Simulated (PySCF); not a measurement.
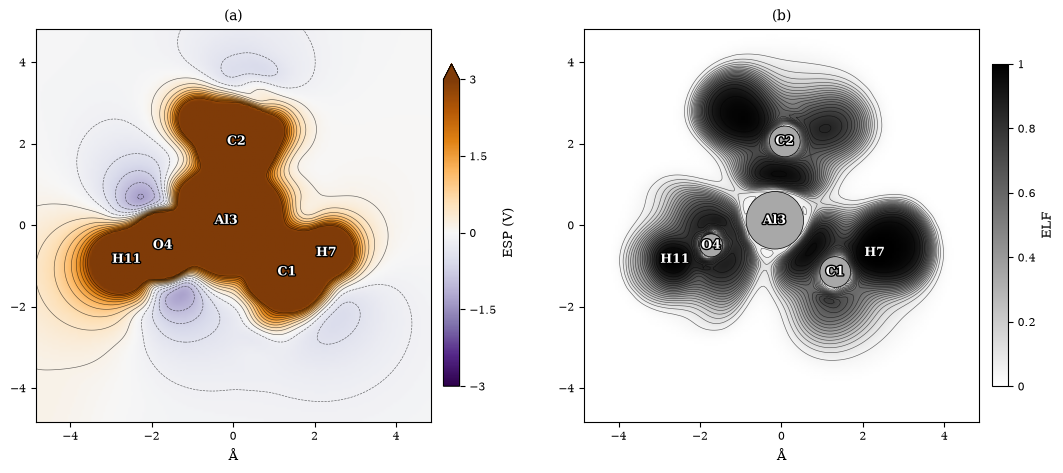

C2H7AlO (SMILES [CH3][Al]([CH3])[OH]). (a) molecular electrostatic potential; (b) ELF on the plane of atoms C2, Al3 and O4. Grey discs cover the atomic cores in the ELF map.

Geometry: PBE0-D3(BJ)/pcseg-1.

Computed with Gaussian-basis quantum chemistry of an isolated molecule with PySCF, energy and nuclear gradient, functional PBE0 (PySCF).

```yaml
atoms:
  - { symbol: C, position_ang: [-1.5935, 1.4353, -2.5345] }
  - { symbol: C, position_ang: [0.2913, 0.2359, 0.0782] }
  - { symbol: Al, position_ang: [-0.0478, 0.4734, -1.8294] }
  - { symbol: O, position_ang: [1.0346, -0.1895, -2.9305] }
  - { symbol: H, position_ang: [-1.2799, 2.3834, -2.9964] }
  - { symbol: H, position_ang: [-2.0939, 0.8594, -3.3256] }
  - { symbol: H, position_ang: [-2.3386, 1.6760, -1.7649] }
  - { symbol: H, position_ang: [1.3469, 0.0210, 0.2888] }
  - { symbol: H, position_ang: [-0.2931, -0.6117, 0.4680] }
  - { symbol: H, position_ang: [-0.0053, 1.1163, 0.6651] }
  - { symbol: H, position_ang: [1.6484, -0.5594, -3.5498] }
```

What do the fields say about this system?

Answer. Atoms in the plane: C, Al, O and H.
Al–O (1.68 Å): the ELF peaks at about 0.80 in the valence shell of O, 0.6 Å from its nucleus, and is about 0.40 at the midpoint.
C–Al (1.95 Å): the ELF peaks at about 0.95 between the atoms, as expected for a polar covalent bond.
O–H (0.95 Å): the ELF climbs to about 1 towards the hydrogen, as it does in any bond to H (a covalent bond by its length).
C–H (1.10 Å): the ELF climbs to about 1 towards the hydrogen: an ordinary covalent bond to hydrogen.
The ELF also peaks beside O4, away from the bonds: lone-pair regions.
Outside the dense part of the molecule the potential is most negative (−1.3 V) near O4.

Timing: the PySCF run behind this (11 atoms in its input) took 21 s of wall time on 2 threads of AMD EPYC 7B13 (Zen 3). The host was shared, so the time is rough.
